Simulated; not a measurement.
**TiGe4: from a guess to a relaxed structure**

Aim: relax a trial structure of TiGe4 and see where it ends.

Computed with an electronic-structure code (DFT PBE, scalar-relativistic, plane waves, PAW, unless a step's input says otherwise).

## Step 1: The structure to begin with

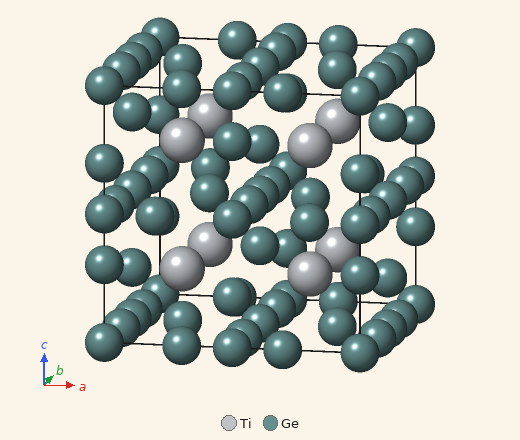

Start, viewed slightly off an axis; titanium light grey, germanium teal. Atoms on the faces are drawn again on the opposite ones. The cell drawn here is the conventional one.

Coordinates:

```xyz
10
Lattice="0.0000 4.7862 4.7862 4.7862 0.0000 4.7862 4.7862 4.7862 0.0000" Properties=species:S:1:pos:R:3 pbc="T T T"
Ti    2.3931    2.3931    2.3931
Ti    7.1793    7.1793    7.1793
Ge    6.6771    4.7862    4.7862
Ge    2.8953    4.7862    4.7862
Ge    4.7862    6.6771    4.7862
Ge    4.7862    2.8953    4.7862
Ge    4.7862    4.7862    6.6771
Ge    4.7862    4.7862    2.8953
Ge    0.0000    0.0000    0.0000
Ge    4.7862    4.7862    4.7862
```

The cell is invented: random cell by space group and Wyckoff sites (Fm-3m, No. 225). The dimensions are guesses.

## Step 2: Probe: one point on a coarse mesh

The input, input.yaml:

```yaml
crystal:
  lattice:
    - [0.0, 4.78622152, 4.78622152]
    - [4.78622152, 0.0, 4.78622152]
    - [4.78622152, 4.78622152, 0.0]
  atoms:
    - { symbol: Ti, position: [0.25, 0.25, 0.25] }
    - { symbol: Ti, position: [0.75, 0.75, 0.75] }
    - { symbol: Ge, position: [0.30246559, 0.69753441, 0.69753441] }
    - { symbol: Ge, position: [0.69753441, 0.30246559, 0.30246559] }
    - { symbol: Ge, position: [0.69753441, 0.30246559, 0.69753441] }
    - { symbol: Ge, position: [0.30246559, 0.69753441, 0.30246559] }
    - { symbol: Ge, position: [0.69753441, 0.69753441, 0.30246559] }
    - { symbol: Ge, position: [0.30246559, 0.30246559, 0.69753441] }
    - { symbol: Ge, position: [0.0, 0.0, 0.0] }
    - { symbol: Ge, position: [0.5, 0.5, 0.5] }
basis:
  ecutwfc: 420
kpoints:
  mp_grid: { grid: [4, 4, 4] }
hamiltonian:
  xc: pbe
scf:
  occupations: { method: gaussian, width: 0.1 }
  lower_state_search: "off"
output:
  forces: true
  stress: true
  eigenvalues: true
```

On the command line:

```console
$ dft run input.yaml --threads 1 --pin off --max-ram 2560MiB --backend cpu --events-out ev --progress --plain --runs-dir out
```

The program printed, cut to the lines that bear on the results:

```text
[...]
SCF converged after 9 iterations
Free energy (F): -39330.314750 eV
[...]
E sigma→0 (E₀):  -39330.268299 eV
Entropy (-TS):   -0.092902 eV (-9.290 meV/atom)
Fermi energy:    9.393573 eV
[...]
--- Forces (eV/Å), atoms counted from 1 ---
  atom   1  Ti     0.00000000    -0.00000000    -0.00000000
  atom   2  Ti    -0.00000000     0.00000000     0.00000000
  atom   3  Ge    16.82012890    -0.00000000     0.00000000
  atom   4  Ge   -16.82012890     0.00000000    -0.00000000
  atom   5  Ge     0.00000000    16.82012890     0.00000000
  atom   6  Ge     0.00000000   -16.82012890     0.00000000
  atom   7  Ge     0.00000000     0.00000000    16.82012890
  atom   8  Ge     0.00000000    -0.00000000   -16.82012890
[...]
--- Stress (GPa, compression-positive) ---
       36.534144       0.000000      -0.000000
        0.000000      36.534144       0.000000
        0.000000       0.000000      36.534144
  P = ⅓ Tr σ = 36.5341 GPa (365.341 kbar)
--- Band table (eV; the first three rows and the last of 8) ---
[...]
```

Wall time 24 s (1 thread of Intel Xeon at 2.50GHz (Skylake/Cascade Lake), shared host); peak memory 0.55 GiB.

From the probe: pressure 36.5 GPa, largest force 16.82 eV/Å, gap on this mesh none (metal). A guess like this is first relaxed loosely on the coarse mesh.

(Part 1 of 3 ends here.)
